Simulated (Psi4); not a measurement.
## Property calculation, with input and output: SnH2F

System: SnH2F, multiplicity 2, SMILES [F][SnH2].
Method: CASSCF/def2-SVP, ROHF, core potentials def2 (Psi4 1.11).

The geometry comes from this level: PBE0-D4/def2-TZVP.

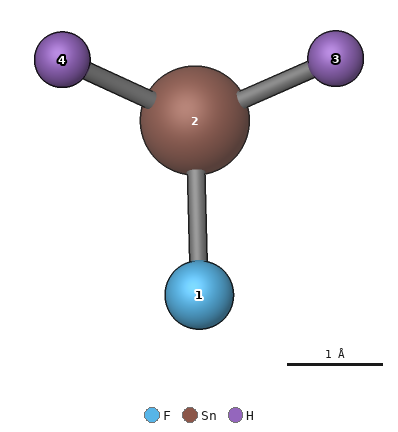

**Figure 1.** The structure (ball-and-stick view, seen on its broad side; atoms are numbered from 1 in the order of the input). Sticks mark near contacts.

Input (calc.py):
```python
import psi4

psi4.set_memory('1600 MB')
psi4.set_num_threads(1)
psi4.set_output_file('output.dat', False)

molecule = psi4.geometry("""
0 2
F     -1.552600    -0.190000     0.640700
Sn     0.028300    -0.242200    -0.468300
H      1.184100    -1.054400     0.524100
H      0.395700     1.426200    -0.716700
units angstrom
symmetry c1
""")

options = {'basis': 'def2-SVP', 'reference': 'rohf', 'puream': True, 'scf_type': 'df', 'restricted_docc': [15], 'active': [4], 'mcscf_type': 'df', 'mcscf_maxiter': 80, 'mcscf_r_convergence': 0.0001, 'mcscf_e_convergence': 1e-06, 'nat_orbs': True, 'maxiter': 100}
psi4.set_options(options)

result, w = psi4.energy("casscf", return_wfn=True)
psi4.oeprop(w, "DIPOLE", "QUADRUPOLE", "MULLIKEN_CHARGES", "LOWDIN_CHARGES", title="CASSCF")
print(f'total energy {result:.8f} hartree = {result * 27.211386:.5f} eV')
```

Run as:
```bash
python calc.py
```

What the program printed:
```
Psi4 1.11 release

   => Loading Basis Set <=

    Name: DEF2-SVP
    Role: ORBITAL
    Keyword: BASIS

    !!!  WARNING: ECP capability is in beta. Please check occupations closely.  !!!

         ---------------------------------------------------------
                                   SCF
                             ROHF Reference
                        1 Threads,   1525 MiB Core
         ---------------------------------------------------------

  ==> Geometry <==

    Molecular point group: c1
    Full point group: C1

    Geometry (in Angstrom), charge = 0, multiplicity = 2:

       Center              X                  Y                   Z               Mass
    ------------   -----------------  -----------------  -----------------  -----------------
         F           -1.378656075055     0.039038875050     0.954162994478    18.998403162730
         SN           0.202243924945    -0.013161124950    -0.154837005522   119.902201630000
         H            1.358043924945    -0.825361124950     0.837562994478     1.007825032230
         H            0.569643924945     1.655238875050    -0.403237005522     1.007825032230

  Running in c1 symmetry.

  Rotational constants: A =      2.98623  B =      0.26527  C =      0.25432 [cm^-1]
  Rotational constants: A =  89524.90084  B =   7952.45730  C =   7624.38983 [MHz]
  Nuclear repulsion =   71.224961374238049

  Charge       = 0
  Multiplicity = 2
  Electrons    = 33
  Nalpha       = 17
  Nbeta        = 16

  ==> Algorithm <==

  SCF Algorithm Type is DF.
  DIIS enabled.
  MOM disabled.
  Fractional occupation disabled.
  Guess Type is SAD.
  Energy threshold   = 1.00e-08
  Density threshold  = 1.00e-08
  Integral threshold = 1.00e-12

  ==> Primary Basis <==

  Basis Set: DEF2-SVP
    Blend: DEF2-SVP
    Number of shells: 22
    Number of basis functions: 50
    Number of Cartesian functions: 53
    Spherical Harmonics?: true
    Max angular momentum: 2

  Core potential: DEF2-SVP
    Number of shells: 4
    Number of ECP primitives: 18
    Number of ECP core electrons: 28
    Max angular momentum: 3

   => Loading Basis Set <=

    Name: (DEF2-SVP AUX)
    Role: JKFIT
    Keyword: DF_BASIS_SCF

  ==> Integral Setup <==

  DFHelper Memory: AOs need 0.008 GiB; user supplied 1.118 GiB.
  SCF_SUBTYPE=INCORE selected. In-core MEM_DF algorithm will be used.
  Using in-core AOs.

  ==> MemDFJK: Density-Fitted J/K Matrices <==

    J tasked:                   Yes
    K tasked:                   Yes
    wK tasked:                   No
    Memory [MiB]:              1144
    Algorithm:                 Core
    Schwarz Cutoff:           1E-12
    Mask sparsity (%):       0.0000
    Fitting Condition:        1E-10

   => Auxiliary Basis Set <=

  Basis Set: (DEF2-SVP AUX)
    Blend: DEF2-UNIVERSAL-JKFIT
    Number of shells: 83
    Number of basis functions: 331
    Number of Cartesian functions: 442
    Spherical Harmonics?: true
    Max angular momentum: 5

  Minimum eigenvalue in the overlap matrix is 3.4214728766E-02.
  Reciprocal condition number of the overlap matrix is 9.4597239551E-03.
    Using symmetric orthogonalization.

  ==> Pre-Iterations <==

  SCF Guess: Superposition of Atomic Densities via on-the-fly atomic UHF (no occupation information).

   -------------------------
    Irrep   Nso     Nmo
   -------------------------
     A         50      50
   -------------------------
    Total      50      50
   -------------------------

  ==> Iterations <==

                           Total Energy        Delta E     RMS |[F,P]|

   @DF-ROHF iter SAD:  -311.69431428619663   -3.11694e+02   0.00000e+00
   @DF-ROHF iter   1:  -313.78468089221599   -2.09037e+00   5.78192e-03 DIIS
   @DF-ROHF iter   2:  -313.81849779101844   -3.38169e-02   4.22376e-03 DIIS
   @DF-ROHF iter   3:  -313.84610399469699   -2.76062e-02   2.89149e-04 DIIS
   @DF-ROHF iter   4:  -313.84645431693554   -3.50322e-04   9.91745e-05 DIIS
   @DF-ROHF iter   5:  -313.84650690049887   -5.25836e-05   2.33156e-05 DIIS
   @DF-ROHF iter   6:  -313.84651068147264   -3.78097e-06   6.41168e-06 DIIS
   @DF-ROHF iter   7:  -313.84651097245433   -2.90982e-07   1.57620e-06 DIIS
   @DF-ROHF iter   8:  -313.84651098839760   -1.59433e-08   2.63651e-07 DIIS
   @DF-ROHF iter   9:  -313.84651098880420   -4.06601e-10   6.08506e-08 DIIS
   @DF-ROHF iter  10:  -313.84651098883324   -2.90470e-11   1.78447e-08 DIIS
   @DF-ROHF iter  11:  -313.84651098883597   -2.72848e-12   3.86408e-09 DIIS
  Energy and wave function converged.

  ==> Post-Iterations <==

    Orbital Energies [Eh]
    ---------------------

    Doubly Occupied:

       1A    -26.210509     2A     -5.895517     3A     -4.085876
       4A     -4.084863     5A     -4.082877     6A     -1.480749
       7A     -1.352211     8A     -1.351197     9A     -1.347333
      10A     -1.346908    11A     -1.335945    12A     -0.676058
      13A     -0.586158    14A     -0.582313    15A     -0.544337
      16A     -0.457921

    Singly Occupied:

      17A     -0.169000

    Virtual:

      18A      0.091619    19A      0.153259    20A      0.157866
      21A      0.270163    22A      0.334808    23A      0.348221
      24A      0.425894    25A      0.500840    26A      0.507875
      27A      0.542296    28A      0.585163    29A      0.653098
      30A      0.876818    31A      0.950171    32A      1.552654
      33A      1.572220    34A      1.588440    35A      1.675712
      36A      1.742968    37A      1.835763    38A      1.845811
      39A      2.031122    40A      2.065639    41A      2.192764
      42A      3.527170    43A      3.529618    44A      3.541963
      45A      3.547829    46A      3.636136    47A     15.016323
      48A     15.375341    49A     15.581798    50A     52.317482

    Final Occupation by Irrep:
              A
    DOCC [    16 ]
    SOCC [     1 ]
    NA   [    17 ]
    NB   [    16 ]

  @DF-ROHF Final Energy:  -313.84651098883597

   => Energetics <=

    Nuclear Repulsion Energy =             71.2249613742380490
    One-Electron Energy =                -658.9493157893494981
    Two-Electron Energy =                 273.8778434262754899
    Total Energy =                       -313.8465109888359166

Computation Completed

Properties will be evaluated at   0.000000,   0.000000,   0.000000 [a0]

Properties computed using the SCF density matrix

 Multipole Moments:

 ------------------------------------------------------------------------------------
     Multipole            Electronic (a.u.)      Nuclear  (a.u.)        Total (a.u.)
 ------------------------------------------------------------------------------------

 L = 1.  Multiply by 2.5417464519 to convert [e a0] to [Debye]
 Dipole X            :         12.3200607          -11.3966557            0.9234050
 Dipole Y            :         -1.8277504            1.6850364           -0.1427140
 Dipole Z            :        -11.4838039           10.6115281           -0.8722758
 Magnitude           :                                                    1.2782446

 ------------------------------------------------------------------------------------

	total time  =          1 seconds =       0.02 minutes
  Constructing Basis Sets for MCSCF...

   => Loading Basis Set <=

    Name: (DEF2-SVP AUX)
    Role: JKFIT
    Keyword: DF_BASIS_SCF

         ---------------------------------------------------------
                Multi-Configurational Self-Consistent Field
                            (a 'D E T C I' module)

         ---------------------------------------------------------

Warning: iopen=0,opentype!=closed. Making iopen=1

   ==> Parameters <==

    EX LEVEL       =        3      H0 BLOCKSIZE  =     1000
    VAL EX LEVEL   =        0      H0 GUESS SIZE =     1000
    H0COUPLINGSIZE =        0      H0 COUPLING   =       NO
    MAXITER        =       12      NUM PRINT     =       20
    NUM ROOTS      =        1      ICORE         =        1
    PRINT LVL      =        1      FCI           =      YES
    R CONV         = 1.00e-07      MIXED         =      YES
    E CONV         = 1.00e-06      MIXED4        =      YES
    R4S            =       NO      REPL OTF      =       NO
    DIAG METHOD    =      SEM      FOLLOW ROOT   =        0
    PRECONDITIONER = DAVIDSON      UPDATE        = DAVIDSON
    S              =   0.5000      Ms0           =       NO
    GUESS VECTOR   =  H0BLOCK      OPENTYPE      = HIGHSPIN
    COLLAPSE SIZE  =        1      HD AVG        = EVANGELISTI
    MAX NUM VECS   =       13      REF SYM       =     AUTO
    IOPEN        =      YES

    EX ALLOW       =  1  1  1
    STATE AVERAGE  =  0(1.00)

   ==> CI Orbital and Space information <==

   ------------------------------------
               Space    Total     A
   ------------------------------------
                 Nso       50    50
                 Nmo       50    50
               Ndocc       16    16
               Nsocc        1     1
   ------------------------------------
               MCSCF Spaces
   ------------------------------------
         Frozen DOCC        0     0
     Restricted DOCC       15    15
              Active        4     4
     Restricted UOCC       31    31
         Frozen UOCC        0     0
   ------------------------------------

   ==> Setting up CI strings <==

    There are 6 alpha and 4 beta strings
    The CI space requires 24 (2.40E+01) determinants and 1 blocks

   ==> Setting up DF-MCSCF integrals <==

  DFHelper Memory: AOs need 0.008 GiB; user supplied 1.192 GiB.
  SCF_SUBTYPE=INCORE selected. In-core MEM_DF algorithm will be used.
  Using in-core AOs.

  ==> MemDFJK: Density-Fitted J/K Matrices <==

    J tasked:                   Yes
    K tasked:                   Yes
    wK tasked:                   No
    Memory [MiB]:              1220
    Algorithm:                 Core
    Schwarz Cutoff:           1E-12
    Mask sparsity (%):       0.0000
    Fitting Condition:        1E-10

   => Auxiliary Basis Set <=

  Basis Set: (DEF2-SVP AUX)
    Blend: DEF2-UNIVERSAL-JKFIT
    Number of shells: 83
    Number of basis functions: 331
    Number of Cartesian functions: 442
    Spherical Harmonics?: true
    Max angular momentum: 5

  DFHelper Memory: AOs need 0.008 GiB; user supplied 1.192 GiB.
  SCF_SUBTYPE=INCORE selected. In-core MEM_DF algorithm will be used.
  Using in-core AOs.

   ==> Starting DF-MCSCF iterations <==

           Iter         Total Energy       Delta E   Orb RMS    CI RMS  NCI NORB
   @DF-MCSCF  1:   -313.847562701285   -1.0517e-03  2.79e-04  4.82e-14    1    1  Initial CI
      Warning! Maxstep = 1.03, scaling to 0.50
   @DF-MCSCF  2:   -313.853160464896   -5.5978e-03  1.31e-03  1.48e-08    6    1  TS
   @DF-MCSCF  3:   -313.858635207011   -5.4747e-03  1.16e-03  1.23e-07    6    1  TS
   @DF-MCSCF  4:   -313.859654412417   -1.0192e-03  5.90e-04  6.09e-07    5    1  TS, DIIS
   @DF-MCSCF  5:   -313.859873290358   -2.1888e-04  3.10e-04  1.78e-07    6    1  TS, DIIS
   @DF-MCSCF  6:   -313.859949254354   -7.5964e-05  9.20e-05  6.27e-08    7    1  TS, DIIS
   @DF-MCSCF  7:   -313.859952897434   -3.6431e-06  5.38e-05  4.03e-08    7    1  TS, DIIS
   @DF-MCSCF  8:   -313.859960242814   -7.3454e-06  5.14e-05  6.12e-09    8    1  TS, DIIS
   @DF-MCSCF  9:   -313.859966566201   -6.3234e-06  5.97e-05  3.16e-08    7    1  TS, DIIS
   @DF-MCSCF 10:   -313.859951688994    1.4877e-05  2.20e-05  3.89e-08    7    1  TS, DIIS
   @DF-MCSCF 11:   -313.859950739311    9.4968e-07  1.55e-05  4.83e-09    8    1  TS, DIIS

          @DF-MCSCF has converged!

   @DF-MCSCF Final Energy: -313.859950739310534

   Computing CI Natural Orbitals

   ==> Starting CI iterations <==

    H0 Block Eigenvalue = -313.85995074

    Simultaneous Expansion Method (Block Davidson Method)
    Using 1 initial trial vectors

     Iter   Root       Total Energy       Delta E      C RMS

   @CI  0:     0   -313.859950739311   -2.1733E+00   1.7723E-13
    Warning: Norm of correction (root 0) is < 1.0E-13
   @CI  1:     0   -313.859950739311   0.0000E+00   2.5983E-14 c

   ==> Energetics <==

    SCF energy =         -313.846510988835917
    Total MCSCF energy = -313.859950739310534

   ==> MCSCF root 0 information <==

    MCSCF Root 0 energy =  -313.859950739310648

   Active Space Natural occupation numbers:

         A   1.975710         A   0.999675         A   0.016462
         A   0.008153

   The 20 most important determinants:

    *   1    0.993164  (    0,    0)  16AX 17AA
    *   2    0.075583  (    2,    2)  17AA 18AX
    *   3    0.050707  (    4,    3)  17AA 19AX
    *   4    0.048538  (    2,    1)  17AX 18AA
    *   5   -0.040980  (    3,    2)  16AA 18AB 19AA
    *   6   -0.027167  (    1,    3)  16AA 18AA 19AB
    *   7   -0.014269  (    3,    1)  16AA 17AB 19AA
    *   8   -0.013812  (    5,    0)  16AB 18AA 19AA
    *   9   -0.007219  (    0,    3)  16AA 17AA 19AB
    *  10   -0.007050  (    4,    0)  16AB 17AA 19AA
    *  11    0.006950  (    5,    3)  18AA 19AX
    *  12   -0.004933  (    1,    0)  16AX 18AA
    *  13   -0.000024  (    1,    2)  16AA 18AX
    *  14    0.000022  (    3,    3)  16AA 19AX
    *  15   -0.000007  (    4,    1)  17AX 19AA
    *  16   -0.000007  (    1,    1)  16AA 17AB 18AA
    *  17   -0.000003  (    0,    2)  16AA 17AA 18AB
    *  18   -0.000003  (    2,    0)  16AB 17AA 18AA
    *  19    0.000001  (    5,    2)  18AX 19AA
    *  20    0.000001  (    0,    1)  16AA 17AX

Properties will be evaluated at   0.000000,   0.000000,   0.000000 [a0]

Properties computed using the CASSCF density matrix

 Multipole Moments:

 ------------------------------------------------------------------------------------
     Multipole            Electronic (a.u.)      Nuclear  (a.u.)        Total (a.u.)
 ------------------------------------------------------------------------------------

 L = 1.  Multiply by 2.5417464519 to convert [e a0] to [Debye]
 Dipole X            :         12.3347713          -11.3966557            0.9381156
 Dipole Y            :         -1.8112066            1.6850364           -0.1261702
 Dipole Z            :        -11.4600789           10.6115281           -0.8485508
 Magnitude           :                                                    1.2712271

 ------------------------------------------------------------------------------------

Properties will be evaluated at   0.000000,   0.000000,   0.000000 [a0]

Properties computed using the CASSCF density matrix

 Multipole Moments:

 ------------------------------------------------------------------------------------
     Multipole            Electronic (a.u.)      Nuclear  (a.u.)        Total (a.u.)
 ------------------------------------------------------------------------------------

 L = 1.  Multiply by 2.5417464519 to convert [e a0] to [Debye]
 Dipole X            :         12.3347713          -11.3966557            0.9381156
 Dipole Y            :         -1.8112066            1.6850364           -0.1261702
 Dipole Z            :        -11.4600789           10.6115281           -0.8485508
 Magnitude           :                                                    1.2712271

 L = 2.  Multiply by 1.3450342976 to convert [e a0^2] to [Debye ang]
 Quadrupole XX       :        -97.5161828           72.0457615          -25.4704213
 Quadrupole XY       :          2.7250819           -2.5744849            0.1505970
 Quadrupole XZ       :         43.3531219          -41.4970025            1.8561194
 Quadrupole YY       :        -35.1636459           12.2793341          -22.8843118
 Quadrupole YZ       :          3.6771669           -3.4948876            0.1822793
 Quadrupole ZZ       :        -58.0686456           34.2300634          -23.8385822
 Traceless XX        :        -33.9333580           32.5273752           -1.4059829
 Traceless YY        :         28.4191788          -27.2390522            1.1801266
 Traceless ZZ        :          5.5141792           -5.2883229            0.2258562

 ------------------------------------------------------------------------------------
  Mulliken Charges: (a.u.)
   Center  Symbol    Alpha    Beta     Spin     Total
       1     F     4.81203  4.79089  0.02114 -0.60292
       2    SN    10.99093 10.15396  0.83696  0.85511
       3     H     0.59852  0.52757  0.07095 -0.12609
       4     H     0.59852  0.52757  0.07095 -0.12609

   Total alpha = 17.00000, Total beta = 16.00000, Total charge = -0.00000

  Lowdin Charges: (a.u.)
   Center  Symbol    Alpha    Beta     Spin     Total
       1     F     4.73387  4.70718  0.02669 -0.44106
       2    SN    11.10277 10.23830  0.86447  0.65893
       3     H     0.58168  0.52726  0.05442 -0.10893
       4     H     0.58168  0.52726  0.05442 -0.10894

  Total alpha = 17.00000, Total beta = 16.00000, Total charge = -0.00000
```

Standard output:
```
total energy -313.85995074 hartree = -8540.56427 eV
```

Summary:

| quantity | value |
| --- | --- |
| outcome | converged |
| total energy | −313.859951 hartree |
| SCF energy | −313.846511 hartree |
| CASSCF energy | −313.859951 hartree |
| correlation energy | −0.013440 hartree |
| basis functions | 50 |
| hardware | 1 thread of AMD EPYC (Zen 3), 24 GiB of memory available, shared host |
| wall time | 2.3 s |
| peak memory | 0.17 GiB |

Notes:

Further notes kept with the run: active space taken by orbital order; may be a local solution.
